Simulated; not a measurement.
# CaI2 monolayer (1T): phonons and vibrational spectra

Aim: the vibrations of CaI2 monolayer (1T), their spectra, and whether the structure is stable.

Main program and level: unnamed code; DFT LDA, scalar-relativistic, plane waves, PAW; PAW set soft_1.

**1. Set-up**

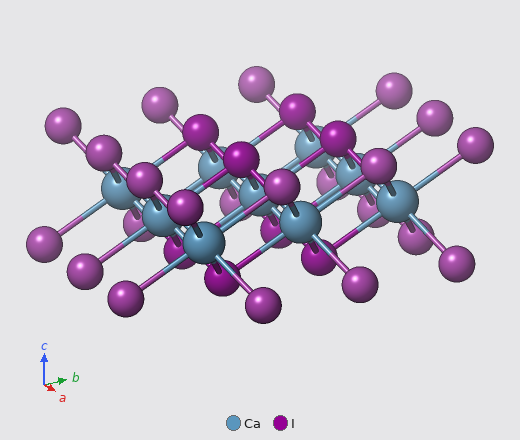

The starting structure, seen slightly off an axis (calcium blue, iodine purple). 2×2×1 cells are drawn. Some periodic images of atoms are drawn too.

The cell holds 3 atoms: 1 Ca and 2 I. Its edges and angles: a = 4.450 Å, b = 4.450 Å, c = 20.000 Å, α = 90.0°, β = 90.0°, γ = 120.0°. Vacuum lies along c.

**2. Relaxation**

The cell and atoms are relaxed, since residual forces and stress would shift the frequencies.

The program solves this slab on a cell height of its own, 30.4 Å, in place of the one typed.

input.yaml

```yaml
crystal:
  lattice:
    - [4.45, 0.0, 0.0]
    - [-2.225, 3.85381, 0.0]
    - [0.0, 0.0, 20.0]
  atoms:
    - { symbol: Ca, position: [0.0, 0.0, 0.5] }
    - { symbol: I, position: [0.333333, 0.666667, 0.5825] }
    - { symbol: I, position: [0.666667, 0.333333, 0.4175] }
  periodic: [true, true, false]
kpoints:
  mp_grid: { grid: [6, 6, 1] }
hamiltonian:
  xc: lda
  pseudopotentials: { kind: paw, paw: { folder: soft_1 }, xc_functional: pbe }
scf:
  occupations: { method: gaussian, width: 0.02 }
output:
  forces: true
  stress: true
  eigenvalues: true
  write_density: true
  write_potential: true
  elf: true
  volumetric_format: npy
relax:
  adjacent_minimum: "off"
  f_tol: 0.005
  max_steps: 80
  cell: { stress_2d_tol: 0.02 }
```

Started as:

```bash
dft run input.yaml --threads 4 --pin off --max-ram 16384MiB --backend cpu --events-out ev --progress --plain --runs-dir out
```

Numbers of over 12 decimals in the logs are rounded to 6 here.

The log of the run:

```text
Warning: crystal.periodic: the lattice vector that does not repeat stood 0.000° off the slab's normal, 20.000 Å along it as the deck builds it. The run solves the slab on a vector along the normal, 30.400 Å long, with every atom where it was (on the deck's vector they left 16.70 Å outside them, and the widest stretch free of ions among them is 1.65 Å). A fractional position that the run reports is one of the run's ce [...]
Warning: the atoms were moved onto the symmetric positions of the space group found under crystal.symmetry.tolerance 1.0e-5 (fractional; no operation is sought that the atoms, as they stand in a round, miss by more than twice it, and no atom is moved by as much as it), and the run uses the moved positions. Before a round's move an operation carried an atom to 4.45e-6 Å from where it should land, the largest such dist [...]
crystal.periodic: the lattice vector that does not repeat stood 0.000° off the slab's normal, 20.000 Å along it as the deck builds it. The run solves the slab on a vector along the normal, 30.400 Å long, with every atom where it was (on the deck's vector they left 16.70 Å outside them, and the widest stretch free of ions among them is 1.65 Å). A fractional position that the run reports is one of the run's cell, which [...]
Engine: dft, aarch64-unknown-linux-gnu
Pseudopotentials: kind: paw
Pseudopotential: Ca, paw, valence charge 10, recommended cutoff 420 eV (normal), soft_1/Ca.paw
Pseudopotential: I, paw, valence charge 17, recommended cutoff 420 eV (normal), soft_1/I.paw
Functional definition: SPW92
  exchange = slater_x
  correlation = pw_c
Crystal: 3 atoms, lattice volume = 521.343 Å³
Basis set: ecut = 420 eV, 10247 PW (Γ)
Bands: 27, of which v1, the nominal top of the filled ones, is band 22 counted from 1 (21 counted from 0)
Symmetry: 12 space group operations
Space group: P-3m1 (ITA 164), of the structure as read, at distance tolerance 8.0e-5 Å
k-points: 7 of 36
Non-local potential: Ca, projectors of the file, l = 0: 3, l = 1: 2, l = 2: 2
Non-local potential: I, projectors of the file, l = 0: 2, l = 1: 2, l = 2: 2, l = 3: 1
PAW form: soft (Blöchl's): semilocal exchange-correlation on the pseudo side does not see the compensation charge
PAW frozen core: Ca, regenerated for the run's functional, and the local potential with it (the file was generated under x = pbe(κ = 0.804, μ = 0.219515), c = pbe(β = 0.066725))
PAW frozen core: I, regenerated for the run's functional, and the local potential with it (the file was generated under x = pbe(κ = 0.804, μ = 0.219515), c = pbe(β = 0.066725))
PAW one-centre angular grid: Ca, 110 points (default); XC on 64 Gauss nodes
PAW one-centre angular grid: I, 590 points (default); XC on 64 Gauss nodes
Initial density: superposition of atomic densities (neutral atoms: chi_scale 0, normalization atom)
Initial wavefunctions: pseudopotential atomic-orbital guess
Functional: x = slater, c = lda
iter 1 solved again at ethr=1.43e-3 eV; its pass at ethr=3.10e-3 eV (dr2=6.31e-1 eV) is discarded
SCF iter   1: F=—  HF=-16489.448151 eV  |F-HF|=—  |Δ(HF+E_count)|=         —  Δρ=6.78e-3  dr2=6.35e-1  ethr=1.43e-3  ⟨swp⟩=1.4  Hψ=2176  notcnv=0
preconditioner: auto → Resta (q_TF=auto, 1.807 Å⁻¹)  ε∞=1.5  [insulator: Δε(μ)=3.740 eV  Ē_g=8.791 eV  σ=0.020 eV  W_gap=1.00  n_scr=58 (ndim 8)  ℏωp=6.5 eV  f_vac=0.757  D(μ)=0.00/eV (n_scr^D=0)  ε∞_Penn≈1.5  vacuum switching on, ρ_ref=5.6e-3 e/Å³]
SCF iter   2: F=—  HF=-16489.300753 eV  |F-HF|=—  |Δ(HF+E_count)|=   1.47e-1  Δρ=3.12e-3  dr2=7.88e-2  ethr=1.43e-3  ⟨swp⟩=4.6  Hψ=367  notcnv=0
SCF iter   3: F=—  HF=-16489.289502 eV  |F-HF|=—  |Δ(HF+E_count)|=   1.13e-2  Δρ=1.34e-3  dr2=1.13e-2  ethr=1.79e-4  ⟨swp⟩=3.3  Hψ=340  notcnv=0
SCF iter   4: F=—  HF=-16489.289387 eV  |F-HF|=—  |Δ(HF+E_count)|=   1.15e-4  Δρ=3.19e-4  dr2=4.78e-4  ethr=2.57e-5  ⟨swp⟩=3.4  Hψ=395  notcnv=0  defer=2
SCF iter   5: F=—  HF=-16489.289448 eV  |F-HF|=—  |Δ(HF+E_count)|=   6.11e-5  Δρ=1.05e-4  dr2=3.49e-5  ethr=1.09e-6  ⟨swp⟩=3.0  Hψ=317  notcnv=0  defer=2
SCF iter   6: F=—  HF=-16489.289615 eV  |F-HF|=—  |Δ(HF+E_count)|=   1.67e-4  Δρ=1.68e-5  dr2=1.21e-6  ethr=7.94e-8  ⟨swp⟩=3.1  Hψ=388  notcnv=0  defer=2
iter 7 did not close the SCF: its close was put off until two iterations running show no level that it waits for move by more than its bar (scf_convergence_deferred on its scf_iter line)
SCF iter   7: F=-16489.289614 eV  HF=-16489.289614 eV  |F-HF|=6.80e-10  |Δ(HF+E_count)|=   2.93e-7  Δρ=4.48e-6  dr2=6.06e-8  ethr=2.27e-10  ⟨swp⟩=21.9  Hψ=1922  notcnv=0
iter 8 did not close the SCF: its close was put off until two iterations running show no level that it waits for move by more than its bar (scf_convergence_deferred on its scf_iter line)
SCF iter   8: F=-16489.289614 eV  HF=-16489.289614 eV  |F-HF|=3.75e-9  |Δ(HF+E_count)|=   1.60e-8  Δρ=1.21e-6  dr2=5.38e-9  ethr=1.38e-10  ⟨swp⟩=9.0  Hψ=1284  notcnv=0
SCF iter   9: F=-16489.289614 eV  HF=-16489.289614 eV  |F-HF|=8.00e-11  |Δ(HF+E_count)|=   1.47e-9  Δρ=1.53e-7  dr2=8.38e-11  ethr=1.22e-11  ⟨swp⟩=8.1  Hψ=1191  notcnv=0
SCF 1 converged in 9 iterations: F = -16489.289614 eV  dr2 = 8.38e-11
  greatest PAW one-centre occupation: 0.999 electrons in one spin orbital (limit 2), on the I atom at site 2 (counted from 0), in its partial waves of l = 2
relax step   1: F+E_penalty+E_count = -16489.28961450 eV  Δ(F+E_penalty+E_count) = +0.000e0 eV  max|allowed force component| = 1.913e-1 eV/Å  Δτ_max = 0.0000 Å  P = -0.125 N/m  Ω = 521.343 Å³  fix = [c, alpha, beta]  reactions: c -0.000 N/m  (9 SCF iters, dr2 threshold 1.00e-7 eV, accepted)
Crystal: 3 atoms, lattice volume = 512.488 Å³
Basis set: ecut = 420 eV, 10091 PW (Γ)
Initial density: handed on by an earlier stage of this run
Initial wavefunctions: those handed on with the density
iter 1 solved again at ethr=4.96e-5 eV; its pass at ethr=3.10e-3 eV (dr2=2.18e-2 eV) is discarded
SCF iter   1: F=—  HF=-16489.309084 eV  |F-HF|=—  |Δ(HF+E_count)|=         —  Δρ=1.04e-3  dr2=1.47e-2  ethr=4.96e-5  ⟨swp⟩=3.6  Hψ=1498  notcnv=0
preconditioner: auto → Resta (q_TF=auto, 1.812 Å⁻¹)  ε∞=1.5  [insulator: Δε(μ)=3.706 eV  Ē_g=8.875 eV  σ=0.020 eV  W_gap=1.00  n_scr=58 (ndim 8)  ℏωp=6.6 eV  f_vac=0.756  D(μ)=0.00/eV (n_scr^D=0)  ε∞_Penn≈1.5  vacuum switching on, ρ_ref=5.7e-3 e/Å³]
SCF iter   2: F=—  HF=-16489.305839 eV  |F-HF|=—  |Δ(HF+E_count)|=   3.24e-3  Δρ=4.98e-4  dr2=2.18e-3  ethr=3.34e-5  ⟨swp⟩=5.4  Hψ=411  notcnv=0
SCF iter   3: F=—  HF=-16489.305374 eV  |F-HF|=—  |Δ(HF+E_count)|=   4.65e-4  Δρ=2.63e-4  dr2=3.15e-4  ethr=4.95e-6  ⟨swp⟩=3.3  Hψ=355  notcnv=0
[...]
Crystal: 3 atoms, lattice volume = 508.364 Å³
Basis set: ecut = 420 eV, 10007 PW (Γ)
iter 1 solved again at ethr=1.85e-6 eV; its pass at ethr=3.10e-3 eV (dr2=8.15e-4 eV) is discarded
SCF iter   1: F=—  HF=-16489.310311 eV  |F-HF|=—  |Δ(HF+E_count)|=         —  Δρ=2.00e-4  dr2=1.11e-3  ethr=1.85e-6  ⟨swp⟩=3.3  Hψ=1384  notcnv=0
preconditioner: auto → Resta (q_TF=auto, 1.815 Å⁻¹)  ε∞=1.6  [insulator: Δε(μ)=3.610 eV  Ē_g=8.831 eV  σ=0.020 eV  W_gap=1.00  n_scr=58 (ndim 8)  ℏωp=6.6 eV  f_vac=0.757  D(μ)=0.00/eV (n_scr^D=0)  ε∞_Penn≈1.6  vacuum switching on, ρ_ref=5.7e-3 e/Å³]
SCF iter   2: F=—  HF=-16489.310058 eV  |F-HF|=—  |Δ(HF+E_count)|=   2.53e-4  Δρ=1.02e-4  dr2=1.51e-4  ethr=1.85e-6  ⟨swp⟩=3.9  Hψ=420  notcnv=0
SCF iter   3: F=—  HF=-16489.310170 eV  |F-HF|=—  |Δ(HF+E_count)|=   1.12e-4  Δρ=3.38e-5  dr2=8.22e-6  ethr=3.43e-7  ⟨swp⟩=3.0  Hψ=315  notcnv=0
iter 4 did not close the SCF: its close was put off until two iterations running show no level that it waits for move by more than its bar (scf_convergence_deferred on its scf_iter line)
SCF iter   4: F=-16489.310169 eV  HF=-16489.310169 eV  |F-HF|=7.95e-9  |Δ(HF+E_count)|=   1.27e-6  Δρ=5.16e-6  dr2=1.76e-7  ethr=6.82e-10  ⟨swp⟩=16.6  Hψ=2050  notcnv=0
SCF iter   5: F=-16489.310169 eV  HF=-16489.310169 eV  |F-HF|=1.15e-9  |Δ(HF+E_count)|=   2.67e-8  Δρ=1.15e-6  dr2=5.61e-9  ethr=3.99e-10  ⟨swp⟩=10.0  Hψ=1484  notcnv=0
SCF 3 converged in 5 iterations: F = -16489.310169 eV  dr2 = 5.61e-9
relax step   3: F+E_penalty+E_count = -16489.31016909 eV  Δ(F+E_penalty+E_count) = -4.686e-3 eV  max|allowed force component| = 3.458e-2 eV/Å  Δτ_max = 0.0062 Å  P = -0.342 N/m  Ω = 508.364 Å³  energy of the carried Pulay correction = +3.521e-4 eV  fix = [c, alpha, beta]  reactions: c -0.000 N/m  (5 SCF iters, dr2 threshold 3.00e-7 eV, accepted)
[...]
relax step   4: F+E_penalty+E_count = -16489.31387983 eV  Δ(F+E_penalty+E_count) = -3.711e-3 eV  max|allowed force component| = 1.162e-2 eV/Å  Δτ_max = 0.0106 Å  P = +0.005 N/m  Ω = 497.969 Å³  energy of the carried Pulay correction = +6.417e-4 eV  fix = [c, alpha, beta]  reactions: c +0.000 N/m  (5 SCF iters, dr2 threshold 1.66e-7 eV, accepted)
[...]
relax step   5: F+E_penalty+E_count = -16489.31394787 eV  Δ(F+E_penalty+E_count) = -6.804e-5 eV  max|allowed force component| = 1.040e-3 eV/Å  Δτ_max = 0.0046 Å  P = -0.006 N/m  Ω = 497.323 Å³  energy of the carried Pulay correction = +6.599e-4 eV  fix = [c, alpha, beta]  reactions: c -0.000 N/m  (5 SCF iters, dr2 threshold 8.45e-9 eV, accepted)
Initial wavefunctions: pseudopotential atomic-orbital guess (no wavefunctions were taken with the density)
iter 1 solved again at ethr=2.66e-7 eV; its pass at ethr=3.10e-3 eV (dr2=1.17e-4 eV) is discarded
SCF iter   1: F=—  HF=-16489.313116 eV  |F-HF|=—  |Δ(HF+E_count)|=         —  Δρ=2.45e-5  dr2=5.24e-7  ethr=2.66e-7  ⟨swp⟩=6.3  Hψ=2684  notcnv=0
preconditioner: auto → Resta (q_TF=auto, 1.821 Å⁻¹)  ε∞=1.6  [insulator: Δε(μ)=3.545 eV  Ē_g=8.901 eV  σ=0.020 eV  W_gap=1.00  n_scr=58 (ndim 8)  ℏωp=6.7 eV  f_vac=0.756  D(μ)=0.00/eV (n_scr^D=0)  ε∞_Penn≈1.6  vacuum switching on, ρ_ref=5.7e-3 e/Å³]
SCF iter   2: F=—  HF=-16489.313258 eV  |F-HF|=—  |Δ(HF+E_count)|=   1.42e-4  Δρ=1.16e-5  dr2=1.03e-7  ethr=1.19e-9  ⟨swp⟩=3.0  Hψ=373  notcnv=0
SCF iter   3: F=—  HF=-16489.313258 eV  |F-HF|=—  |Δ(HF+E_count)|=   6.56e-8  Δρ=2.59e-6  dr2=3.87e-8  ethr=2.34e-10  ⟨swp⟩=3.9  Hψ=395  notcnv=0
SCF iter   4: F=—  HF=-16489.313258 eV  |F-HF|=—  |Δ(HF+E_count)|=   4.88e-9  Δρ=8.70e-7  dr2=7.83e-10  ethr=8.80e-11  ⟨swp⟩=3.3  Hψ=388  notcnv=0
SCF iter   5: F=—  HF=-16489.313258 eV  |F-HF|=—  |Δ(HF+E_count)|=  4.18e-10  Δρ=8.89e-8  dr2=2.47e-11  ethr=1.78e-12  ⟨swp⟩=3.9  Hψ=431  notcnv=0
SCF iter   6: F=—  HF=-16489.313258 eV  |F-HF|=—  |Δ(HF+E_count)|=  3.27e-11  Δρ=2.48e-8  dr2=4.14e-12  ethr=1.00e-12  ⟨swp⟩=11.4  Hψ=1182  notcnv=0
SCF iter   7: F=-16489.313258 eV  HF=-16489.313258 eV  |F-HF|=9.09e-11  |Δ(HF+E_count)|=  4.73e-11  Δρ=5.18e-9  dr2=5.97e-14  ethr=1.00e-12  ⟨swp⟩=7.0  Hψ=812  notcnv=0
SCF 6 converged in 7 iterations: F = -16489.313258 eV  dr2 = 5.97e-14
relax step   6: F+E_penalty+E_count = -16489.31325814 eV  Δ(F+E_penalty+E_count) = +6.897e-4 eV  max|allowed force component| = 1.046e-3 eV/Å  Δτ_max = 0.0000 Å  P = -0.006 N/m  Ω = 497.323 Å³  fix = [c, alpha, beta]  reactions: c -0.000 N/m  stress off target by 5.59e-3 N/m on what of the cell is left free  SCF on the basis re-selected at this cell (its energy is not comparable with the rows above)  (7 SCF iters)
basis re-selected at this cell: Δ(F+E_penalty+E_count) = +6.897e-4 eV, ΔP = +0.000 N/m vs the last step (what re-selecting the basis moved, of the pressure what is left beyond the Pulay correction that the steps carried, after the strain that the cell walked since its last selection, with what the two solves' SCF thresholds leave and, on support functions, any second-order correction that the steps lacked; it is no m [...]
WARN: The output density's exchange-correlation potential varies sharply where the density is thin. Do not read a vacuum level from v_tot or v_xc, or from such a field of the output density. On a cell that repeats whose density bears no net charge and no dipole along the vacuum's axis use v_es (v_loc + v_h of the components); under efield.dipole_correction with no amplitude use v_es + v_field, which holds any externa [...]
SCF converged after 7 iterations
Free energy (F): -16489.313258 eV
Harris-Foulkes:  -16489.313258 eV  (|F-HF|=9.09e-11)
Internal energy: -16489.313258 eV  (E = F + TS)
E sigma→0 (E₀):  -16489.313258 eV
Fermi energy:    -4.963677 eV
--- Per-component energies (eV) ---
  E_band       = -1420.968919
  E_kinetic    = 574.740864
  E_local      = -66522.092963  (includes V_loc(G=0)·N_el)
  E_nonlocal   = 338.433238
  E_hartree    = 32655.048986
  E_xc         = -341.376300
  E_vxc        = -380.803747  (∫ρ·V_xc dr)
  E_paw        = -10079.931746  (= ΣΔE_a)
  E_vpaw       = -741.339370  (= ΣTr[D̂ρ^β])
  E_aug_tail   = -0.004908  (compensation charges beyond the density's cutoff)
  E_ewald      = 26884.024023
  E_core_change = 1.845547  (= ΣΔE_core)
  E_smearing   = -0.000000  (= −TS)
  E_closure    = -0.000000  (closes the sum)
  Σ components = -16489.313258   (vs F -16489.313258, Δ=0.00e0)
--- Forces (eV/Å), atoms counted from 1 ---
  atom   1  Ca    -0.00000000     0.00000000     0.00000000
  atom   2  I      0.00000000    -0.00000000    -0.00104554
  atom   3  I      0.00000000     0.00000000     0.00104554
  max |Σ_I F_I| component: 4.41e-24 eV/Å
--- 2D stress c σ (N/m, compression-positive) ---
       -0.005585      -0.000000      -0.000000
        0.000000      -0.005585      -0.000000
       -0.000000      -0.000000      -0.000000
  P = ½ c Tr σ = -0.0056 N/m
--- Band table (eV; the first three rows and the last of 7) ---
  k-point 0: bands = [... 18 lower, -7.4788, -7.2937, -6.7360, -6.7360, -2.3265, -2.2470, -2.2470, -1.8814, ... 1 higher]
  k-point 1: bands = [... 18 lower, -7.5091, -7.4663, -7.1042, -6.9393, -2.5676, -1.9367, -1.9248, -1.5078, ... 1 higher]
  k-point 2: bands = [... 18 lower, -8.0434, -7.5613, -7.3107, -7.2949, -3.0156, -1.5358, -1.3874, -1.0016, ... 1 higher]
  k-point 6: bands = [... 18 lower, -8.6314, -8.0229, -7.6459, -7.6459, -1.9169, -1.7332, -1.7332, -0.6901, ... 1 higher]
--- Relaxed structure (5 steps of the walk, 5 accepted, 1 SCFs on fresh bases) ---
  F+E_penalty+E_count = -16489.31325814 eV   max|allowed force component| = 1.046e-3 eV/Å   (the final SCF, on the basis selected at the relaxed cell)
  cell:  # Å, volume = 497.3231 Å³
    - [4.346275, 0.0, 0]
    - [-2.173138, 3.763985, 0]
    - [0, 0, 30.400000]
  atoms:
    - { symbol: Ca, position: [0, 0, 0.328947] }
    - { symbol: I, position: [0.333333, 0.666667, 0.386614] }
    - { symbol: I, position: [0.666667, 0.333333, 0.271280] }
```

The job ended after 23 s (4 threads of Arm Neoverse N1, shared host; peak memory 0.71 GiB; 88 s of CPU time).

The steps of the relaxation:

| step | energy less that of the first step (eV) | largest force component (eV/Å) | volume (Å³) |
| --- | --- | --- | --- |
| 1 | 0.0000 | 0.1913 | 521.34 |
| 2 | -0.0159 | 0.0908 | 512.49 |
| 3 | -0.0206 | 0.0346 | 508.36 |
| 4 | -0.0243 | 0.0116 | 497.97 |
| 5 | -0.0243 | 0.0010 | 497.32 |
| 6* | -0.0236 | 0.0010 | 497.32 |

Relaxation steps marked * repeat the geometry before them on a plane-wave basis chosen anew for their cell, so energy and pressure can jump there.

Forces are held to the 12 operations that the run works with; a distortion that breaks them can't arise in this run.

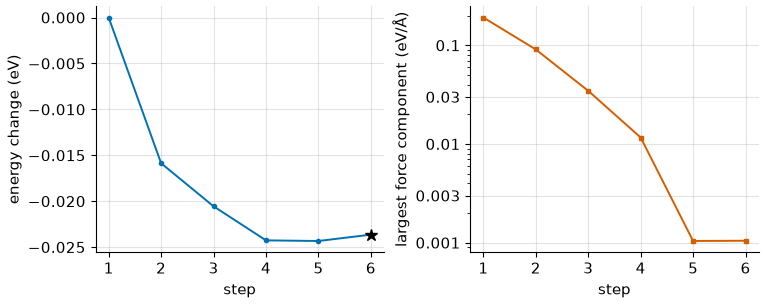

Energy and largest force along the relaxation. Stars mark steps on a basis chosen anew.

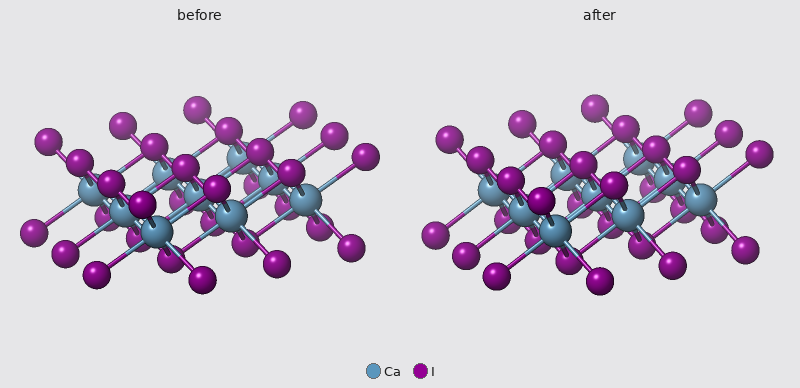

Before and after, at one scale.

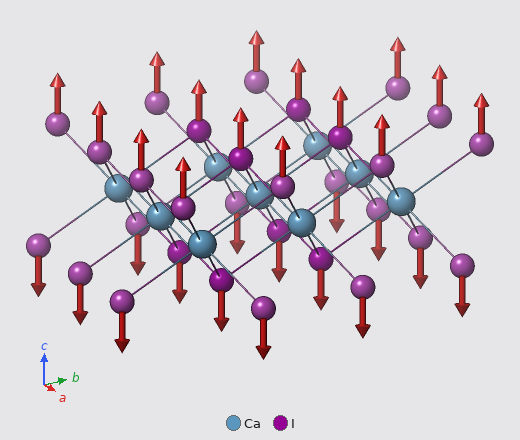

Displacements in the relaxation, exaggerated, measured against the changing cell; the longest in the cell stands for 0.10 Å. 2×2×1 cells are drawn. Some periodic images of atoms are drawn too.

| cell as run | before | after | change |
| --- | --- | --- | --- |
| a (Å) | 4.450 | 4.346 | -2.3 % |
| b (Å) | 4.450 | 4.346 | -2.3 % |

The atoms that moved most (Å, along periodic axes as changes of fractional coordinates times the final cell, across vacuum about the mean position):

| atom | dx | dy | dz | length |
| --- | --- | --- | --- | --- |
| I2 | 0.000 | 0.000 | 0.103 | 0.103 |
| I3 | 0.000 | 0.000 | -0.103 | 0.103 |

The relaxed structure:

```xyz
3
Lattice="4.3463 0.0000 0.0000 -2.1731 3.7640 0.0000 0.0000 0.0000 30.4000" Properties=species:S:1:pos:R:3
Ca    0.0000    0.0000   10.0000
I     0.0000    2.5093   11.7531
I     2.1731    1.2547    8.2469
```

This step gave:

```yaml
gap_on_the_k_mesh: 3.545 eV
direct_gap_on_mesh: 4.279 eV
area_per_atom: 5.453 Å²
```

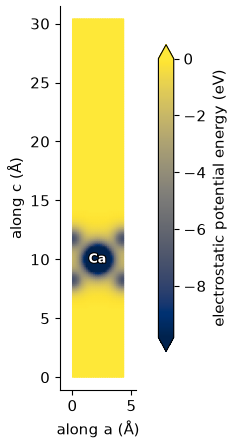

Electrostatic potential energy in the ac plane at fractional y = 0.000, with atoms of Ca within 0.2 Å of it. With pseudopotentials it is smooth inside the atoms' cores, unlike the true potential. The map starts off the cell's origin, so that atoms lie inside it.

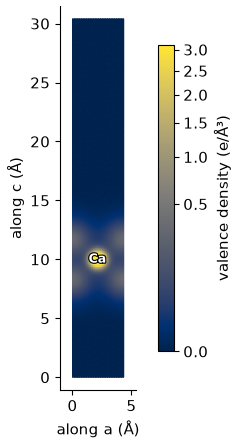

Valence density in the ac plane at fractional y = 0.000, with atoms of Ca within 0.2 Å of it. It is the smooth field of the valence electrons, not physical close to the nuclei. The map starts off the cell's origin, so that atoms lie inside it. The colour scale is stretched toward low values.

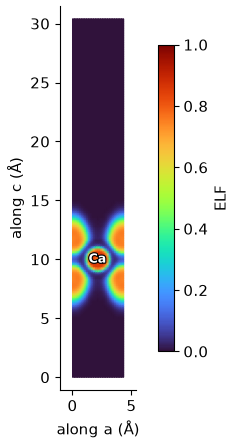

ELF in the ac plane at fractional y = 0.000, with atoms of Ca within 0.2 Å of it. It is the smooth field of the valence electrons, not physical close to the nuclei. The map starts off the cell's origin, so that atoms lie inside it.

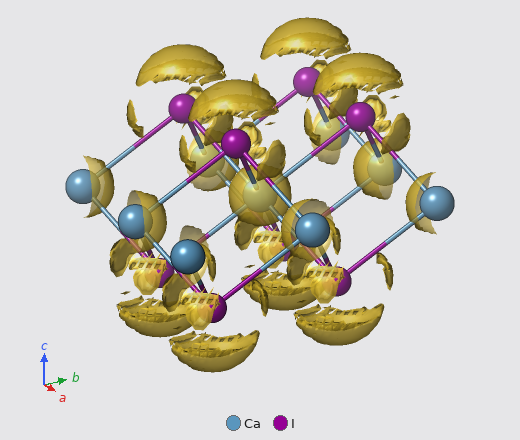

Surface of ELF = 0.78. 2×2×1 cells are drawn.

The relaxation ends with a largest force component of 0.0010 eV/Å.

(Part 1 of 3 ends here.)

[Logs are printed without paths, hosts, clocks, repeated set-up lines and the standing remarks that a program may print on its own settings, such as how far it seeks lower states.]

[Hosts, paths, dates, database ids (printed as entryN), source tags and the programs' standing remarks are cut or masked in the printed files.]
